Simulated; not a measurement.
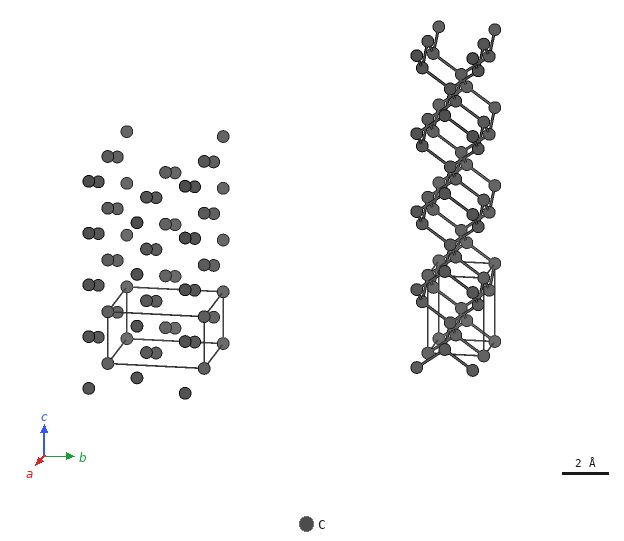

Two geometries of a crystal of C (built on the beta-tin_141 type) (coarse preliminary run), drawn at one scale. One is the start of a relaxation, the other its converged end. A ball-and-stick model of the conventional cell (2 times the calculation's cell), repeated 2 × 1 × 4 with one cell outlined, seen slightly off an axis. Lengths and directions refer to the drawn axes.

Method: DFT PBE, scalar-relativistic, plane waves, PAW. Set-up: plane-wave cutoff 420 eV; k-point mesh 8 × 8 × 8; occupations gaussian; smearing width 0.1 eV; no spin polarisation; cell and atoms relaxed; force threshold 0.04 eV/Å; at most 70 steps.

**Which one is relaxed?**

The right one is the relaxed one. Case: beta-tin type (I4_1/amd, No. 141). The atoms keep their places relative to the cell (all moves are under 0.005 Å). Cell: a = b 4.346 → 2.526 Å (−41.9 %), c 2.371 → 3.572 Å (+50.6 %). Volume −49.1 %. Near-neighbour distances that change, for instance: C–C 2.253 → 1.547 Å. New bonds form: C–C (2.25 → 1.55 Å). The space group (tolerance 0.01 Å) goes from I4_1/amd (No. 141) to Fd-3m (No. 227). The energy falls by 4435 meV per atom in 20 accepted moves (23 points after the start). All forces vanish by symmetry, so only the cell relaxes. The pressure goes from −43.57 to 0.01 GPa. The SCF was repeated 3 times at an unchanged geometry on a basis and grid sized afresh for the cell, which shifted the energy by 139 meV per atom at most.

Timing: the PBE cell relaxation behind this (2 atoms in its input) took 16 s of wall time on one thread (processor not recorded). The program was a development build.
